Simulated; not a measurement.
# BeCl3: the cost of one run

Computed with an electronic-structure code (DFT PBE, scalar-relativistic, plane waves, PAW, unless a step's input says otherwise).

### 1 The starting structure

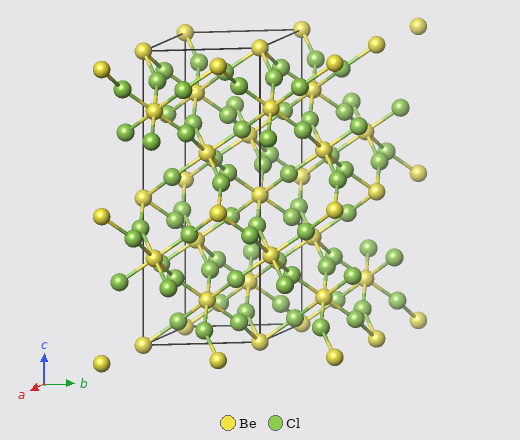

Start, viewed slightly off an axis; beryllium yellow, chlorine green. 2×2×1 cells are drawn. Atoms on the faces are drawn again on the opposite ones. The cell drawn here is the conventional one.

Coordinates:

```cif
data_structure
_symmetry_space_group_name_H-M 'P 1'
_symmetry_Int_Tables_number 1
_cell_length_a 6.4785
_cell_length_b 6.4785
_cell_length_c 6.4785
_cell_angle_alpha 58.677
_cell_angle_beta 58.677
_cell_angle_gamma 58.677
_cell_volume 186.45
loop_
_atom_site_label
_atom_site_type_symbol
_atom_site_fract_x
_atom_site_fract_y
_atom_site_fract_z
_atom_site_occupancy
Be1 Be 0.50000 0.50000 0.50000 1
Be2 Be 0.00000 0.00000 0.00000 1
Cl1 Cl 0.17750 0.32250 0.75000 1
Cl2 Cl 0.75000 0.17750 0.32250 1
Cl3 Cl 0.32250 0.75000 0.17750 1
Cl4 Cl 0.82250 0.67750 0.25000 1
Cl5 Cl 0.25000 0.82250 0.67750 1
Cl6 Cl 0.67750 0.25000 0.82250 1
```

This is candidate A: AlF3 type (R-3c, No. 167).

(A quick probe on a coarse mesh, which set the mesh and smearing, is not shown.)

### 3 Relaxing cell and atoms (candidate A)

input.yaml

```yaml
crystal:
  lattice:
    - [3.1742546593, 1.8326567819, 5.3419018406]
    - [-3.1742546593, 1.8326567819, 5.3419018406]
    - [0.0, -3.665313564, 5.3419018406]
  atoms:
    - { symbol: Be, position: [0.5, 0.5, 0.5] }
    - { symbol: Be, position: [0.0, 0.0, 0.0] }
    - { symbol: Cl, position: [0.1775, 0.3225, 0.75] }
    - { symbol: Cl, position: [0.75, 0.1775, 0.3225] }
    - { symbol: Cl, position: [0.3225, 0.75, 0.1775] }
    - { symbol: Cl, position: [0.8225, 0.6775, 0.25] }
    - { symbol: Cl, position: [0.25, 0.8225, 0.6775] }
    - { symbol: Cl, position: [0.6775, 0.25, 0.8225] }
basis:
  ecutwfc: 420
kpoints:
  mp_grid: { grid: [6, 6, 6] }
hamiltonian:
  xc: pbe
scf:
  occupations: { method: gaussian, width: 0.1 }
output:
  forces: true
  stress: true
  eigenvalues: true
relax:
  adjacent_minimum: "off"
  f_tol: 0.01
  max_steps: 80
  cell: { stress_tol: 0.05 }
```

Started as:

```sh
> dft run input.yaml --threads 1 --pin off --max-ram 2560MiB --backend cpu --events-out ev --progress --plain --runs-dir out
```

What time and memory should one allow on 1 thread of Intel Xeon Platinum 8488C (Sapphire Rapids), shared host?

About 2.5 min, with a peak of 0.54 GiB.
